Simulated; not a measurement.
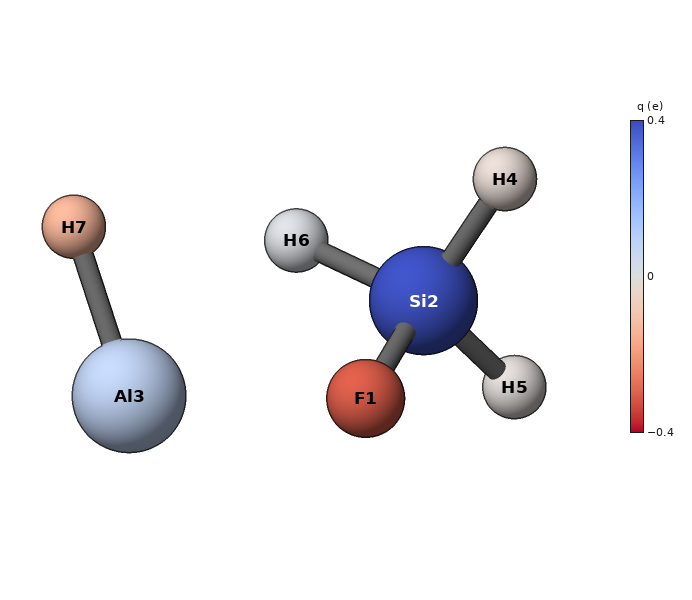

Atoms are coloured by their Mulliken charges. The computed structure is the end point of a PBE0-D4/def2-TZVP optimisation. No frequency run is at hand to confirm it as a minimum. Level of theory: RKS PBE0-D4/def2-TZVP.

Which atom carries the highest charge (most positive or least negative)?

Si2 (0.39 e).

And the lowest?

F1 (−0.30 e).

List the Mulliken charges.

| atom | value (e) |
| --- | --- |
| F1 | −0.30 |
| Si2 | 0.39 |
| Al3 | 0.08 |
| H4 | −0.02 |
| H5 | −0.01 |
| H6 | 0.01 |
| H7 | −0.14 |

Mulliken values depend strongly on the basis set and can even reverse the polarity of a bond.

Run time: the PBE0-D4/def2-TZVP run behind this (7 atoms in its input) took 19 s of wall time on 2 threads of Arm Neoverse V2. The host was shared, and the program was a development build.
